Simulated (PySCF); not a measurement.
# Saddle-point search, with input and output: C4H8OSSi

C4H8OSSi, computed with PBE0-D3(BJ)/def2-SVP saddle search from the GFN2-xTB point and Hessian, gas phase (PySCF 2.14.0).

The run did not end well.

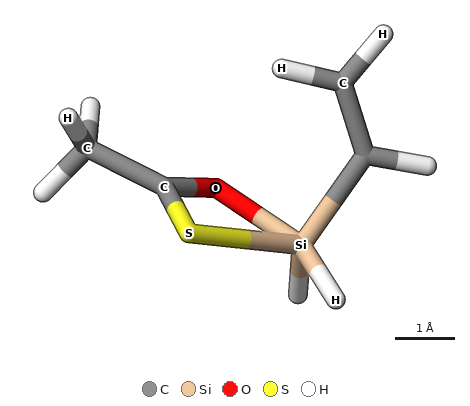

*The starting structure (stick view, seen on its broad side).*

What the run reported:

| quantity | value |
| --- | --- |
| outcome | not converged |
| total energy | −919.230191 hartree |
| hardware | 1 CPU thread, shared host |
| wall time | 9.1 min |
| peak memory | 0.62 GiB |

What went wrong:

The run did not converge. At least one of its steps failed, so the values that rest on that step are not results.

Input file:
```
{"job": {"xc": "PBE0", "basis": "def2-SVP", "kind": "refine"}, "charge": 0, "multiplicity": 1}
C      2.107188     0.835367     0.363027
C      2.098587    -0.442133     0.018311
Si     0.599963    -1.567946    -0.144751
O     -0.483458    -0.183771    -0.933368
C     -1.312754     0.083529    -0.023419
C     -2.363726     1.119761    -0.207945
S     -1.154846    -0.823589     1.364577
H      1.197862     1.376133     0.575808
H      3.019252     1.405659     0.451200
H      3.040829    -0.936037    -0.174910
H      0.284570    -2.316576    -1.360805
H      0.876490    -2.645430     0.834581
H     -3.307963     0.628248    -0.445489
H     -2.097383     1.783145    -1.028201
H     -2.504613     1.683641     0.711383
```

The first line tells a small driver script what to run in PySCF; the rest is the geometry in Å.

Run as:
```bash
OMP_NUM_THREADS=1 python <driver script> task.json out
```

What the program printed:
```
step      E/eV     max force
  0    -25013.39826   1.1333
  1    -25013.46420   0.6801
  2    -25013.49483   0.3163
  3    -25013.49856   0.1735
  4    -25013.49947   0.2675
  5    -25013.50282   0.3063
  6    -25013.50368   0.4908
  7    -25013.48816   1.3685
  8    -25013.51133   0.3839
  9    -25013.51281   0.3621
 10    -25013.51663   0.2768
 11    -25013.51555   0.6369
 12    -25013.52294   0.3726
 13    -25013.52013   0.2938
 14    -25013.50847   0.8993
 15    -25013.52212   0.2612
 16    -25013.52354   0.0754
 17    -25013.52347   0.3061
 18    -25013.52451   0.0399
 19    -25013.52563   0.0929
 20    -25013.52509   0.0463
 21    -25013.52546   0.0551
 22    -25013.52586   0.0364
 23    -25013.52658   0.0338
 24    -25013.52756   0.0617
```

Trajectory as extended XYZ (Å, eV, eV/Å), 7 of the 25 frames kept, from step=0 to step=24:
```
15
Properties=species:S:1:pos:R:3:forces:R:3 step=0 energy=-25013.39826
C     2.1072    0.8354    0.3630   -0.0570   0.1300   0.0030
C     2.0986   -0.4421    0.0183   -0.5280  -0.7410  -0.4490
Si    0.6000   -1.5679   -0.1448   -0.0910   0.5000   1.0130
O    -0.4835   -0.1838   -0.9334   -0.3810   0.6380  -0.3610
C    -1.3128    0.0835   -0.0234   -0.2240   0.4440  -0.4570
C    -2.3637    1.1198   -0.2079    0.3170  -0.0760  -0.1440
S    -1.1548   -0.8236    1.3646    0.1710  -0.5980   0.6670
H     1.1979    1.3761    0.5758   -0.5250   0.3130   0.0920
H     3.0193    1.4057    0.4512    0.5390   0.2560   0.1040
H     3.0408   -0.9360   -0.1749    0.6420  -0.2280  -0.0330
H     0.2846   -2.3166   -1.3608    0.1470  -0.3900  -0.5760
H     0.8765   -2.6454    0.8346    0.3120  -0.4530   0.1880
H    -3.3080    0.6282   -0.4455   -0.3180  -0.1800  -0.0740
H    -2.0974    1.7831   -1.0282    0.0720   0.2050  -0.2660
H    -2.5046    1.6836    0.7114   -0.0760   0.1800   0.2910
15
Properties=species:S:1:pos:R:3:forces:R:3 step=4 energy=-25013.49947
C     2.1382    0.8433    0.2573   -0.1310  -0.1750  -0.0230
C     2.1102   -0.4859    0.0876    0.0880   0.1290  -0.0250
Si    0.5942   -1.5536   -0.1591    0.0010   0.0170   0.1450
O    -0.5676   -0.1934   -0.8857    0.0230   0.0460  -0.0560
C    -1.3590    0.0976    0.0609   -0.0410   0.0480  -0.0350
C    -2.4094    1.1288   -0.1631    0.0040  -0.0020   0.0080
S    -1.1362   -0.7813    1.4750    0.0020  -0.0720   0.0520
H     1.2231    1.4586    0.2554    0.2050  -0.1690  -0.0310
H     3.0784    1.3810    0.4194    0.0000   0.0260   0.0050
H     3.0666   -1.0412    0.1153   -0.1880   0.1590   0.0240
H     0.5294   -2.2093   -1.5028    0.0080  -0.0250  -0.0520
H     0.7951   -2.7527    0.7305    0.0230   0.0110  -0.0120
H    -3.3348    0.6174   -0.4754    0.0080   0.0030   0.0070
H    -2.1005    1.8040   -0.9712   -0.0030   0.0160  -0.0050
H    -2.6277    1.6868    0.7558    0.0010  -0.0140  -0.0020
15
Properties=species:S:1:pos:R:3:forces:R:3 step=8 energy=-25013.51133
C     2.1748    0.8471    0.1703    0.1230  -0.3510   0.0950
C     2.1224   -0.4918    0.1251   -0.1150   0.3050  -0.0880
Si    0.6001   -1.5362   -0.1614    0.0160   0.0440  -0.0300
O    -0.5350   -0.1523   -0.8124    0.0390  -0.0290  -0.0260
C    -1.3814    0.0862    0.1086   -0.0260  -0.0020   0.0050
C    -2.4221    1.1228   -0.1377   -0.1250   0.0290   0.0140
S    -1.2385   -0.8545    1.4882   -0.0070   0.0000   0.0040
H     1.2838    1.4643    0.0440   -0.0910   0.0710  -0.0630
H     3.1137    1.3784    0.3629   -0.0140   0.0140  -0.0250
H     3.0540   -1.0513    0.2699    0.0700  -0.0370   0.0620
H     0.5460   -2.1587   -1.5260   -0.0010   0.0110   0.0180
H     0.7786   -2.7473    0.7083   -0.0140  -0.0210   0.0110
H    -3.3133    0.6232   -0.5663    0.1530   0.0840   0.0700
H    -2.0546    1.8562   -0.8724   -0.0470  -0.0620   0.0860
H    -2.7287    1.6137    0.7988    0.0380  -0.0560  -0.1310
15
Properties=species:S:1:pos:R:3:forces:R:3 step=12 energy=-25013.52294
C     2.1424    0.8491    0.1357   -0.1110   0.2760  -0.0890
C     2.0976   -0.4833    0.1509    0.1950  -0.2910   0.1270
Si    0.5991   -1.5548   -0.1558   -0.0460  -0.0270   0.0340
O    -0.5242   -0.1421   -0.8243    0.0090   0.0470  -0.0260
C    -1.3696    0.0768    0.0962    0.0010  -0.0020  -0.0200
C    -2.3945    1.1340   -0.1141   -0.0360   0.0190   0.0240
S    -1.2404   -0.9169    1.4457    0.0410  -0.0340  -0.0540
H     1.2555    1.4547   -0.0959    0.1200  -0.0730   0.0100
H     3.0629    1.4044    0.3458    0.0140  -0.0110   0.0250
H     3.0246   -1.0298    0.4039   -0.1820   0.1020  -0.0510
H     0.5444   -2.1566   -1.5280   -0.0300  -0.0080   0.0030
H     0.8006   -2.7817    0.6901    0.0400   0.0010   0.0190
H    -3.2881    0.6616   -0.5528   -0.0180  -0.0010  -0.0020
H    -2.0179    1.8782   -0.8275   -0.0060   0.0190   0.0020
H    -2.6924    1.6065    0.8300    0.0100  -0.0180   0.0000
15
Properties=species:S:1:pos:R:3:forces:R:3 step=16 energy=-25013.52354
C     2.1820    0.8481    0.1235   -0.0200   0.0310  -0.0070
C     2.1125   -0.4855    0.1619    0.0390  -0.0630   0.0140
Si    0.6025   -1.5324   -0.1720    0.0280  -0.0370   0.0000
O    -0.5190   -0.1350   -0.7948   -0.0110   0.0180  -0.0340
C    -1.3846    0.0750    0.1166   -0.0150  -0.0190   0.0270
C    -2.4177    1.1216   -0.1150    0.0010   0.0030   0.0280
S    -1.2740   -0.9113    1.4662   -0.0110   0.0110   0.0030
H     1.3125    1.4639   -0.1265   -0.0050   0.0030  -0.0290
H     3.1094    1.3864    0.3443    0.0250   0.0070   0.0110
H     3.0233   -1.0416    0.4284   -0.0400   0.0150   0.0110
H     0.5579   -2.1259   -1.5489    0.0040   0.0070   0.0050
H     0.7721   -2.7635    0.6750   -0.0020   0.0220  -0.0130
H    -3.3087    0.6366   -0.5451   -0.0090  -0.0070  -0.0050
H    -2.0489    1.8607   -0.8373    0.0060   0.0210  -0.0050
H    -2.7194    1.6028    0.8236    0.0100  -0.0130  -0.0060
15
Properties=species:S:1:pos:R:3:forces:R:3 step=20 energy=-25013.52509
C     2.1855    0.8482    0.1175    0.0030  -0.0110   0.0090
C     2.1138   -0.4860    0.1655   -0.0260   0.0320  -0.0210
Si    0.6051   -1.5312   -0.1778    0.0100   0.0030  -0.0100
O    -0.5230   -0.1392   -0.7967    0.0030  -0.0110  -0.0020
C    -1.3871    0.0727    0.1175   -0.0040  -0.0020   0.0180
C    -2.4195    1.1209   -0.1123    0.0040   0.0020   0.0010
S    -1.2769   -0.9075    1.4695   -0.0100   0.0050   0.0180
H     1.3195    1.4636   -0.1474    0.0130  -0.0070  -0.0230
H     3.1126    1.3852    0.3479   -0.0110   0.0000  -0.0040
H     3.0187   -1.0416    0.4452    0.0110  -0.0100   0.0300
H     0.5634   -2.1251   -1.5534    0.0130   0.0040  -0.0130
H     0.7695   -2.7588    0.6722   -0.0120  -0.0010  -0.0070
H    -3.3097    0.6376   -0.5474    0.0040   0.0060   0.0000
H    -2.0499    1.8660   -0.8294    0.0010  -0.0040   0.0090
H    -2.7220    1.5953    0.8292    0.0000  -0.0060  -0.0050
15
Properties=species:S:1:pos:R:3:forces:R:3 step=24 energy=-25013.52756
C     2.1745    0.8486    0.1028   -0.0280   0.0450  -0.0290
C     2.1027   -0.4837    0.1754    0.0210  -0.0470   0.0340
Si    0.6024   -1.5400   -0.1742   -0.0020   0.0020   0.0100
O    -0.5257   -0.1389   -0.8070    0.0040   0.0070  -0.0050
C    -1.3809    0.0727    0.1126   -0.0020   0.0020  -0.0050
C    -2.4115    1.1251   -0.1031   -0.0110  -0.0020   0.0080
S    -1.2600   -0.9167    1.4599    0.0030  -0.0100  -0.0060
H     1.3145    1.4571   -0.1972    0.0250  -0.0160  -0.0140
H     3.0950    1.3925    0.3414    0.0070   0.0010   0.0060
H     3.0018   -1.0319    0.4922   -0.0280   0.0130   0.0010
H     0.5636   -2.1275   -1.5531   -0.0030   0.0040  -0.0040
H     0.7778   -2.7729    0.6671    0.0050  -0.0020  -0.0030
H    -3.2953    0.6518   -0.5624    0.0100   0.0080   0.0050
H    -2.0326    1.8853   -0.7989   -0.0020   0.0020   0.0070
H    -2.7262    1.5786    0.8446    0.0010  -0.0070  -0.0060
```

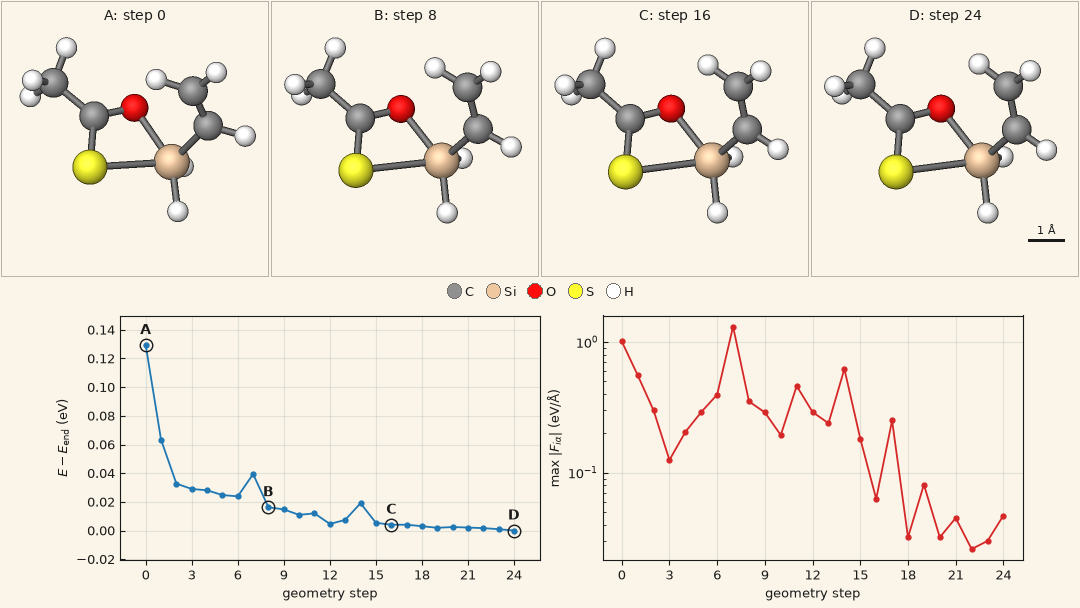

*Frames of the saddle-point search (ball-and-stick view, seen at a tilt) above the curves, on which the letters mark them (steps are counted from 0).*

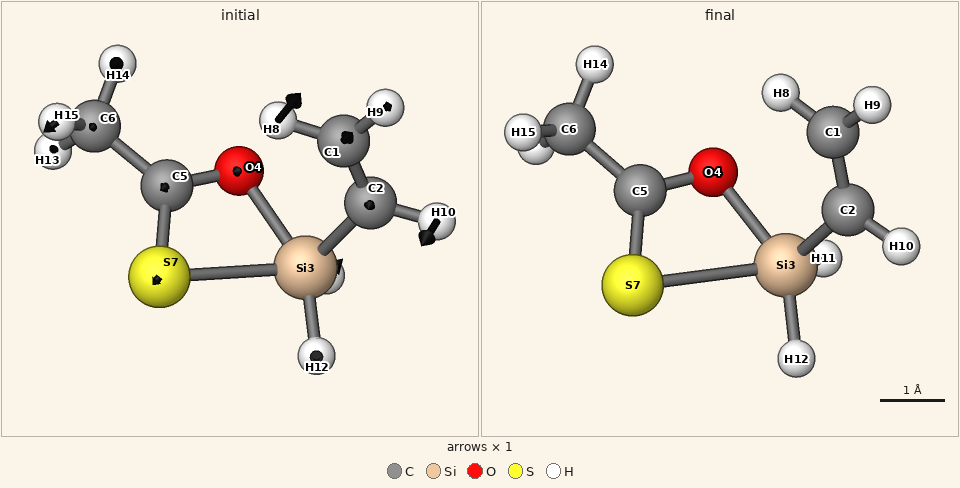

*Before (left) and after (right) the saddle-point search, at one scale (ball-and-stick view, seen at a tilt). The black arrows give the displacements, at true length.*

The relaxation stopped without meeting its thresholds, so the last structure isn't shown to be converged. The energy falls by 0.129 eV in 24 geometry steps. The largest force component goes from 1 to 0.047 eV/Å. H8 moves most after the best rigid fit: 0.79 Å. By element the largest moves are H 0.79 Å, C 0.27 Å, S 0.17 Å, O 0.14 Å, Si 0.04 Å. Distances before and after: Si3–S7 2.431 → 2.555 Å, Si3–H11 1.462 → 1.499 Å, Si3–H12 1.482 → 1.503 Å, Si3–O4 1.927 → 1.907 Å. Among the angles that change: S7–Si3–H11 121.1° → 131.7°, C2–Si3–H11 123.4° → 114.5°, O4–Si3–H12 153.9° → 149.0°. (Atoms are counted from 1 in the order of the input.)

Hardware: one thread of Arm Neoverse N1. The machine was shared with other jobs.
